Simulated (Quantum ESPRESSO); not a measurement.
## Strain and the band edges of InGaP2 (invented, CuAu-ordered zincblende type)

Aim: how do the band edges of InGaP2 (invented, CuAu-ordered zincblende type) move and split under small strains? The cell was relaxed beforehand at this level; its volume lies 7.0 % over that of the starting entry.

Method: DFT PBE, scalar-relativistic, plane waves, GBRV ultrasoft pseudopotentials, in Quantum ESPRESSO 7.5.

## Step 1: The structure

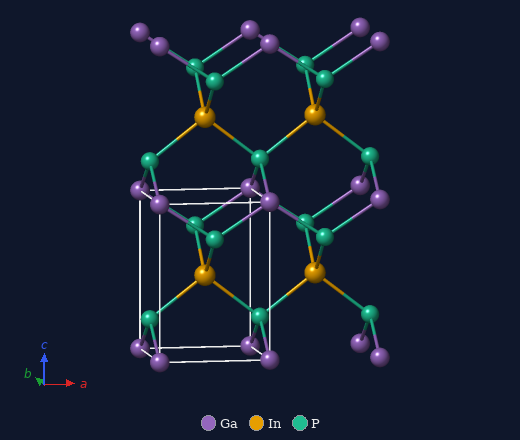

Start, viewed slightly off an axis; gallium purple, indium orange, phosphorus teal. 2×1×2 cells are drawn. Some periodic images of atoms are drawn too.

## Step 2: Ground state

The self-consistent density of the unstrained cell, on which its band runs build.

The input, scf.in:

```
 &control
    calculation='scf',
    prefix='x',
    outdir='./tmp',
    pseudo_dir='./pseudo',
    tprnfor=.true.,
    tstress=.true.,
 /
 &system
    ibrav=0,
    nat=4,
    ntyp=3,
    ecutwfc=45.0,
    ecutrho=270.0,
    occupations='fixed',
    nbnd=23,
 /
 &electrons
    conv_thr=1.0d-12,
    mixing_beta=0.7,
    electron_maxstep=100,
 /
ATOMIC_SPECIES
 Ga     69.7230  Ga.upf
 In    114.8180  In.upf
 P      30.9738  P.upf
CELL_PARAMETERS angstrom
     4.032183604    0.000000000    0.000000000
     0.000000000    4.032183604    0.000000000
     0.000000000    0.000000000    5.741520755
ATOMIC_POSITIONS crystal
 Ga     0.000000000   0.000000000   0.000000000
 In     0.500000000   0.500000000   0.500000000
 P      0.000000000   0.500000000   0.229195085
 P      0.500000000   0.000000000   0.770804915
K_POINTS automatic
 6 6 4 0 0 0
```

Run with:

```console
OMP_NUM_THREADS=1 mpirun -n 4 pw.x -nk 4 -in scf.in > scf.out
```

The log of the run:

```text
Program PWSCF v.7.5

     This program is part of the open-source Quantum ESPRESSO suite
     for quantum simulation of materials; please cite
         "P. Giannozzi et al., J. Phys.:Condens. Matter 21 395502 (2009);
         "P. Giannozzi et al., J. Phys.:Condens. Matter 29 465901 (2017);
         "P. Giannozzi et al., J. Chem. Phys. 152 154105 (2020);
     in publications or presentations arising from this work. More details at

     Message from routine setup:
[...]
Total force =     0.000015     Total SCF correction =     0.000001

     Computing stress (Cartesian axis) and pressure

          total   stress  (Ry/bohr**3)                   (kbar)     P=        1.00
   0.00000656   0.00000000   0.00000000            0.96        0.00        0.00
   0.00000000   0.00000656   0.00000000            0.00        0.96        0.00
   0.00000000   0.00000000   0.00000731            0.00        0.00        1.07

     Writing all to output data dir ./tmp/x.save/ :
     XML data file, charge density, pseudopotentials, collected wavefunctions

   JOB DONE.
[key lines of the parts left out:]
!    total energy              =    -579.94629076 Ry
convergence has been achieved in  21 iterations
```

The job ended after 33 s (4 MPI ranks of Arm Neoverse V1, shared host; peak memory 0.12 GiB; 2.1 min of CPU time).

This step gave:

```yaml
free_energy: -7890.5713 eV
energy_per_atom: -1972.6428 eV
volume_per_atom: 23.34 Å³
pressure: 0.09967 GPa
gap_on_the_ground_state_mesh: 0.8011 eV
```

At this level the gap is 0.80 eV on the k-mesh of the self-consistent run, which can miss the band edges.

## Step 3: Curvature at the band edges

Central differences along 13 directions give the curvature at each extremum. Two step lengths are used, which the caption names.

The input, bands.in:

```
 &control
  verbosity = 'high'
    calculation='bands',
    prefix='x',
    outdir='./tmp',
    pseudo_dir='./pseudo',
 /
 &system
  nbnd = 31
    ibrav=0,
    nat=4,
    ntyp=3,
    ecutwfc=45.0,
    ecutrho=270.0,
    occupations='fixed',
 /
 &electrons
  diago_full_acc = .true.
  diago_thr_init = 1.0d-9
    conv_thr=1.0d-12,
    mixing_beta=0.7,
    electron_maxstep=100,
 /
ATOMIC_SPECIES
 Ga     69.7230  Ga.upf
 In    114.8180  In.upf
 P      30.9738  P.upf
CELL_PARAMETERS angstrom
     4.032183604    0.000000000    0.000000000
     0.000000000    4.032183604    0.000000000
     0.000000000    0.000000000    5.741520755
ATOMIC_POSITIONS crystal
 Ga     0.000000000   0.000000000   0.000000000
 In     0.500000000   0.500000000   0.500000000
 P      0.000000000   0.500000000   0.229195085
 P      0.500000000   0.000000000   0.770804915
K_POINTS crystal
 212
   0.000000000  0.000000000  0.000000000 1
   0.005133936  0.000000000  0.000000000 1
   0.000000000  0.005133936  0.000000000 1
   0.000000000  0.000000000  0.007310331 1
   0.003630241  0.003630241  0.000000000 1
   0.003630241 -0.003630241  0.000000000 1
   0.003630241  0.000000000  0.005169185 1
   0.003630241  0.000000000 -0.005169185 1
      [... 204 more points cut here ...]
```

Run with:

```console
OMP_NUM_THREADS=1 mpirun -n 4 pw.x -nk 4 -in bands.in > bands.out
```

The log of the run:

```text
[banner, memory and clock lines left out]
Program PWSCF v.7.5

     Atomic positions and unit cell read from directory:
     ./tmp/x.save/

     Message from routine setup:
     using ibrav=0 with symmetry is DISCOURAGED, use correct ibrav instead

     G-vector sticks info

     bravais-lattice index     =            0
     lattice parameter (alat)  =       7.6197  a.u.
     unit-cell volume          =     629.9472 (a.u.)^3
     number of atoms/cell      =            4
     number of atomic types    =            3
     number of electrons       =        42.00
[...]
10.9931  10.9936  11.0250  15.3720  16.1827  16.4671  16.7057

          k = 0.0000 0.0000 0.0051 (  3243 PWs)   bands (ev):

[...]
10.9942  10.9942  11.0233  15.3718  16.1819  16.4707  16.7047

     [... levels at further points cut ...]
          k = 0.0111-0.0111-0.0111 (  3243 PWs)   bands (ev):

[...]
-7.2378  -7.0893  -7.0892  -7.0210  -6.9945  -4.8186  -2.2812   0.8554
     4.5249   4.5254   6.8315   6.9917   7.0164   7.8717   8.8245   9.1108
    10.9902  11.0023  11.0310  15.3846  16.1647  16.4419  16.6788

     XML data file, pseudopotentials, collected wavefunctions
```

Run time: 92 s. Hardware: 4 MPI ranks; peak memory 0.09 GiB; 6.1 min of CPU time.

This step gave:

* gap: 0.8012 eV
* least direct gap at the extrema: 0.8012 eV

Principal masses from central differences at 0.008 and 0.03 1/Å; none where several bands meet, where no mass tensor could be fitted or where the gap at the point is too small for a parabola; 0.04 and 0.08 1/Å away from Γ, extrapolated to zero step, since the plane-wave count jumps with k. Band extrema:

```
      band     point      k1      k2    k3  valleys in the zone  degeneracy  E - E_VBM (eV)  direct gap there (eV)  m1 (m_e)  m2 (m_e)  m3 (m_e)  DOS mass of one valley (m_e)  conductivity mass (m_e)  non-parabolicity (1/eV)
conduction         Γ       0       0     0                    1           1          0.8012                 0.8012    0.0655    0.0655    0.0807                        0.0702                   0.0699                      1.3
conduction         R       0    -0.5  -0.5                    2           1           1.142                   1.85     0.129      0.21     0.347                         0.211                    0.195                        -
conduction  Γ-M 0.90  0.4505  0.4505     0                    4           1           1.706                  3.958     0.253     0.286      2.08                         0.532                    0.378                        -
   valence         Γ       0       0     0                    1           2               0                 0.8012         -         -         -                             -                        -                        -
```

The refined gap is 0.801 eV, within a few meV of the value on the ground-state mesh.

## Step 4: Ground state of the strained cell: uniform, +1 %

Uniform scaling of the cell gives the volume potentials and the stiffness against it.

The cell differs from the one that the last finished run ended in (a 4.032 → 4.073 Å, b 4.032 → 4.073 Å, c 5.742 → 5.799 Å).

The input, relax.in:

```
 &control
    calculation='relax',
    prefix='x',
    outdir='./tmp',
    pseudo_dir='./pseudo',
    tprnfor=.true.,
    tstress=.true.,
    forc_conv_thr=1.5d-04,
    etot_conv_thr=1.0d-06,
    nstep=40,
 /
 &system
    ibrav=0,
    nat=4,
    ntyp=3,
    ecutwfc=45.0,
    ecutrho=270.0,
    occupations='fixed',
    nbnd=23,
 /
 &electrons
    conv_thr=1.0d-10,
    mixing_beta=0.7,
    electron_maxstep=100,
 /
 &ions
 /
ATOMIC_SPECIES
 Ga     69.7230  Ga.upf
 In    114.8180  In.upf
 P      30.9738  P.upf
CELL_PARAMETERS angstrom
     4.072505440    0.000000000    0.000000000
     0.000000000    4.072505440    0.000000000
     0.000000000    0.000000000    5.798935963
ATOMIC_POSITIONS crystal
 Ga     0.000000000   0.000000000   0.000000000
 In     0.500000000   0.500000000   0.500000000
 P      0.000000000   0.500000000   0.229195085
 P      0.500000000   0.000000000   0.770804915
K_POINTS automatic
 6 6 4 0 0 0
```

Run with:

```console
OMP_NUM_THREADS=1 mpirun -n 4 pw.x -nk 4 -in relax.in > relax.out
```

The log of the run:

```text
[banner, memory and clock lines left out]
Program PWSCF v.7.5

     Message from routine setup:
     using ibrav=0 with symmetry is DISCOURAGED, use correct ibrav instead

     G-vector sticks info

     bravais-lattice index     =            0
     lattice parameter (alat)  =       7.6959  a.u.
     unit-cell volume          =     649.0352 (a.u.)^3
     number of atoms/cell      =            4
     number of atomic types    =            3
     number of electrons       =        42.00
[...]
bfgs converged in   5 scf cycles and   4 bfgs steps
     (criteria: energy <  1.0E-06 Ry, force <  1.5E-04 Ry/Bohr)

     End of BFGS Geometry Optimization

     Final energy             =    -579.9457734612 Ry

     File ./tmp/x.bfgs deleted, as requested
Begin final coordinates

ATOMIC_POSITIONS (crystal)
[...]
P                0.0000000000        0.5000000000        0.2296157117
P                0.5000000000        0.0000000000        0.7703842883
End final coordinates

     XML data file, charge density, pseudopotentials, collected wavefunctions
[key lines of the parts left out:]
!    total energy              =    -579.94577346 Ry
convergence has been achieved in   6 iterations
```

It took 75 s on 4 MPI ranks; peak memory 0.14 GiB.

Hardly anything moved in the relaxation; the energy changed by under 0.2 meV an atom.

## Step 5: Strained cell: uniform, +1 %

The levels at the band extrema in this cell.

The input, bands.in:

```
 &control
  verbosity = 'high'
    calculation='bands',
    prefix='x',
    outdir='./tmp',
    pseudo_dir='./pseudo',
 /
 &system
  nbnd = 29
    ibrav=0,
    nat=4,
    ntyp=3,
    ecutwfc=45.0,
    ecutrho=270.0,
    occupations='fixed',
 /
 &electrons
  diago_full_acc = .true.
  diago_thr_init = 1.0d-9
    conv_thr=1.0d-10,
    mixing_beta=0.7,
    electron_maxstep=100,
 /
 ATOMIC_SPECIES
 Ga     69.7230  Ga.upf
 In    114.8180  In.upf
 P      30.9738  P.upf
CELL_PARAMETERS angstrom
     4.072505440    0.000000000    0.000000000
     0.000000000    4.072505440    0.000000000
     0.000000000    0.000000000    5.798935963
ATOMIC_POSITIONS crystal
 Ga     0.000000000   0.000000000   0.000000000
 In     0.500000000   0.500000000   0.500000000
 P      0.000000000   0.500000000   0.229615712
 P      0.500000000   0.000000000   0.770384288
K_POINTS crystal
 4
   0.000000000  0.000000000  0.000000000 1
   0.000000000  0.500000000  0.500000000 1
   0.500000000  0.000000000  0.500000000 1
   0.000000000  0.000000000  0.000000000 1
```

Run with:

```console
OMP_NUM_THREADS=1 mpirun -n 4 pw.x -nk 4 -in bands.in > bands.out
```

The log of the run:

```text
[banner, memory and clock lines left out]
Program PWSCF v.7.5

     Atomic positions and unit cell read from directory:
     ./tmp/x.save/

     Message from routine setup:
     using ibrav=0 with symmetry is DISCOURAGED, use correct ibrav instead

     G-vector sticks info

     bravais-lattice index     =            0
     lattice parameter (alat)  =       7.6959  a.u.
     unit-cell volume          =     649.0352 (a.u.)^3
     number of atoms/cell      =            4
     number of atomic types    =            3
     number of electrons       =        42.00
[...]
10.6216  10.6216  10.6524  14.8731  15.7310

          k = 0.0000 0.5000 0.3511 (  3356 PWs)   bands (ev):

[...]
11.3567  11.4513  11.6688  14.0041  14.2933

          k = 0.5000 0.0000 0.3511 (  3356 PWs)   bands (ev):

[...]
11.3567  11.4513  11.6688  14.0041  14.2933

          k = 0.0000 0.0000 0.0000 (  3307 PWs)   bands (ev):

[...]
-7.5506  -7.4126  -7.4126  -7.3487  -7.3280  -4.9874  -2.5741   0.6083
     4.2604   4.2604   6.4955   6.6531   6.6531   7.2754   8.4919   8.7237
    10.6216  10.6216  10.6524  14.8731  15.7310

     XML data file, pseudopotentials, collected wavefunctions
```

Wall time 3.5 s (4 MPI ranks); peak memory 0.14 GiB.

From the highest filled level of the list; bands 1 to 21 are filled. Levels at the listed points:

```
 k1   k2   k3  band 19 (eV)  band 20 (eV)  band 21 (eV)  band 22 (eV)  band 23 (eV)  band 24 (eV)
  0    0    0       -0.1576             0             0        0.6223         1.839         2.071
  0  0.5  0.5         -1.03       -0.9947       -0.6799         1.073         1.564         4.368
0.5    0  0.5         -1.03       -0.9947       -0.6799         1.073         1.564         4.368
  0    0    0       -0.1576             0             0        0.6223         1.839         2.071
```

## Step 6: Ground state of the strained cell: uniform, -1 %

The opposite sign, so that central differences cancel the even orders.

The cell differs from the one that the last finished run ended in (a 4.073 → 3.992 Å, b 4.073 → 3.992 Å, c 5.799 → 5.684 Å).

relax.in: that of step 4 with these lines changed.

```diff
@@ -32,5 +32,5 @@
 CELL_PARAMETERS angstrom
-     4.072505440    0.000000000    0.000000000
-     0.000000000    4.072505440    0.000000000
-     0.000000000    0.000000000    5.798935963
+     3.991861768    0.000000000    0.000000000
+     0.000000000    3.991861768    0.000000000
+     0.000000000    0.000000000    5.684105547
 ATOMIC_POSITIONS crystal
```

Run with:

```console
OMP_NUM_THREADS=1 mpirun -n 4 pw.x -nk 4 -in relax.in > relax.out
```

The log of the run:

```text
[banner, memory and clock lines left out]
Program PWSCF v.7.5

     Message from routine setup:
     using ibrav=0 with symmetry is DISCOURAGED, use correct ibrav instead

     G-vector sticks info

     bravais-lattice index     =            0
     lattice parameter (alat)  =       7.5435  a.u.
     unit-cell volume          =     611.2371 (a.u.)^3
     number of atoms/cell      =            4
     number of atomic types    =            3
     number of electrons       =        42.00
[...]
bfgs converged in   5 scf cycles and   4 bfgs steps
     (criteria: energy <  1.0E-06 Ry, force <  1.5E-04 Ry/Bohr)

     End of BFGS Geometry Optimization

     Final energy             =    -579.9441464844 Ry

     File ./tmp/x.bfgs deleted, as requested
Begin final coordinates

ATOMIC_POSITIONS (crystal)
[...]
P                0.0000000000        0.5000000000        0.2287727922
P                0.5000000000        0.0000000000        0.7712272078
End final coordinates

     XML data file, charge density, pseudopotentials, collected wavefunctions
[key lines of the parts left out:]
!    total energy              =    -579.94414648 Ry
convergence has been achieved in   2 iterations
```

The job ended after 63 s (4 MPI ranks; peak memory 0.14 GiB; 4.2 min of CPU time).

No atom moved by 0.005 Å in the relaxation.

## Step 7: Strained cell: uniform, -1 %

bands.in: that of step 5 with these lines changed.

```diff
@@ -28,5 +28,5 @@
 CELL_PARAMETERS angstrom
-     4.072505440    0.000000000    0.000000000
-     0.000000000    4.072505440    0.000000000
-     0.000000000    0.000000000    5.798935963
+     3.991861768    0.000000000    0.000000000
+     0.000000000    3.991861768    0.000000000
+     0.000000000    0.000000000    5.684105547
 ATOMIC_POSITIONS crystal
@@ -34,4 +34,4 @@
  In     0.500000000   0.500000000   0.500000000
- P      0.000000000   0.500000000   0.229615712
- P      0.500000000   0.000000000   0.770384288
+ P      0.000000000   0.500000000   0.228772792
+ P      0.500000000   0.000000000   0.771227208
 K_POINTS crystal
```

Run with:

```console
OMP_NUM_THREADS=1 mpirun -n 4 pw.x -nk 4 -in bands.in > bands.out
```

The log of the run:

```text
[banner, memory and clock lines left out]
Program PWSCF v.7.5

     Atomic positions and unit cell read from directory:
     ./tmp/x.save/

     Message from routine setup:
     using ibrav=0 with symmetry is DISCOURAGED, use correct ibrav instead

     G-vector sticks info

     bravais-lattice index     =            0
     lattice parameter (alat)  =       7.5435  a.u.
     unit-cell volume          =     611.2371 (a.u.)^3
     number of atoms/cell      =            4
     number of atomic types    =            3
     number of electrons       =        42.00
[...]
11.3783  11.3783  11.4086  15.8900  16.6465

          k = 0.0000 0.5000 0.3511 (  3088 PWs)   bands (ev):

[...]
12.1223  12.2039  12.4538  14.8759  15.1997

          k = 0.5000 0.0000 0.3511 (  3088 PWs)   bands (ev):

[...]
12.1223  12.2039  12.4538  14.8759  15.1997

          k = 0.0000 0.0000 0.0000 (  3059 PWs)   bands (ev):

[...]
-6.9158  -6.7559  -6.7559  -6.6838  -6.6499  -4.6497  -1.9706   1.1020
     4.8078   4.8078   7.2251   7.4119   7.4119   8.3897   9.1617   9.4871
    11.3783  11.3783  11.4086  15.8900  16.6465

     XML data file, pseudopotentials, collected wavefunctions
```

Run time: 3.3 s. Hardware: 4 MPI ranks; peak memory 0.14 GiB; 12 s of CPU time.

From the highest filled level of the list; bands 1 to 21 are filled. Levels at the listed points:

```
 k1   k2   k3  band 19 (eV)  band 20 (eV)  band 21 (eV)  band 22 (eV)  band 23 (eV)  band 24 (eV)
  0    0    0       -0.1868             0             0        0.9778          1.75         2.075
  0  0.5  0.5         -1.12        -1.081       -0.7378         1.212         1.727         4.339
0.5    0  0.5         -1.12        -1.081       -0.7378         1.212         1.727         4.339
  0    0    0       -0.1868             0             0        0.9778          1.75         2.075
```

## Step 8: Ground state of the strained cell: along x, +1 %

A stretch along x gives the potentials and stresses for that axis.

The cell differs from the one that the last finished run ended in (a 3.992 → 4.073 Å, b 3.992 → 4.032 Å, c 5.684 → 5.742 Å).

relax.in: that of step 6 with these lines changed.

```diff
@@ -32,5 +32,5 @@
 CELL_PARAMETERS angstrom
-     3.991861768    0.000000000    0.000000000
-     0.000000000    3.991861768    0.000000000
-     0.000000000    0.000000000    5.684105547
+     4.072505440    0.000000000    0.000000000
+     0.000000000    4.032183604    0.000000000
+     0.000000000    0.000000000    5.741520755
 ATOMIC_POSITIONS crystal
```

Run with:

```console
OMP_NUM_THREADS=1 mpirun -n 4 pw.x -nk 4 -in relax.in > relax.out
```

The log of the run:

```text
[banner, memory and clock lines left out]
Program PWSCF v.7.5

     Message from routine setup:
     using ibrav=0 with symmetry is DISCOURAGED, use correct ibrav instead

     G-vector sticks info

     bravais-lattice index     =            0
     lattice parameter (alat)  =       7.6959  a.u.
     unit-cell volume          =     636.2467 (a.u.)^3
     number of atoms/cell      =            4
     number of atomic types    =            3
     number of electrons       =        42.00
[...]
bfgs converged in   5 scf cycles and   4 bfgs steps
     (criteria: energy <  1.0E-06 Ry, force <  1.5E-04 Ry/Bohr)

     End of BFGS Geometry Optimization

     Final energy             =    -579.9462868904 Ry

     File ./tmp/x.bfgs deleted, as requested
Begin final coordinates

ATOMIC_POSITIONS (crystal)
[...]
P                0.0000000000        0.5000000000        0.2300006718
P                0.5000000000        0.0000000000        0.7714118421
End final coordinates

     XML data file, charge density, pseudopotentials, collected wavefunctions
[key lines of the parts left out:]
!    total energy              =    -579.94628689 Ry
convergence has been achieved in   4 iterations
```

Run time: 1.7 min. Hardware: 4 MPI ranks; peak memory 0.14 GiB; 6.9 min of CPU time.

Hardly anything moved in the relaxation; the energy changed by under 0.2 meV an atom.

[end of part 1 of 3]

[Launcher and loader lines and one remark on files are left out of these logs.]

[Logs are printed without paths, hosts, clocks, repeated set-up lines and the standing remarks that a program may print on its own settings, such as how far it seeks lower states.]

[Hosts, paths, dates, database ids (printed as entryN), source tags and the programs' standing remarks are cut or masked in the printed files.]
